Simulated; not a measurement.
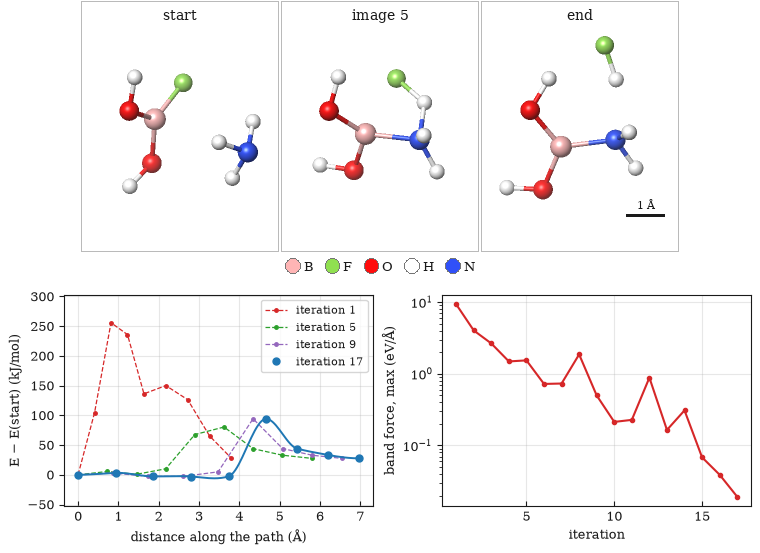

NEB run on BNH$_{5}$O$_{2}$F, made up at the start of BH2O2F and NH$_{3}$. Images are numbered from 0 (start) to 8 (end). The plot follows the band through its iterations. Style: ball-and-stick. Shown at a tilt.

These are results of RKS BLYP-D4/cc-pVDZ, not measurements. Run with 7 movable images; climbing image; force threshold 0.03 eV/Å; iteration limit 60; starting path through a guess of the saddle point.

**How did the profile develop, and is the result final?**

The run is converged, with reservations. The band converged in 17 iterations. The largest component of the band force went from 9.3 to 0.019 eV/Å. The climbing image converged on the top of the path. Its vibrational analysis gives one imaginary mode (812i cm⁻¹), as a transition state must have. The first iteration put the highest image at 255.9 kJ/mol. Forward barrier 94.1 kJ/mol, backward barrier 66.4 kJ/mol, with image 5 at the top; the reaction energy is +27.7 kJ/mol. Image 3 lies below both ends, at −2.9 kJ/mol, which points to an intermediate minimum that so few images don't resolve.

Limits of the set-up: the start holds two separate molecules, 2.6 Å apart at their closest, whose relative position is a soft coordinate.

Wall-clock times: BLYP-D4/cc-pVDZ vibrational analysis, 27 s; BLYP-D4/cc-pVDZ path search (10 atoms), 90 s. They ran on 2 threads of Intel Xeon 6975P-C (Granite Rapids). Each time covers all that its run computed. The hosts were shared, so the times are rough. The program was a development build.
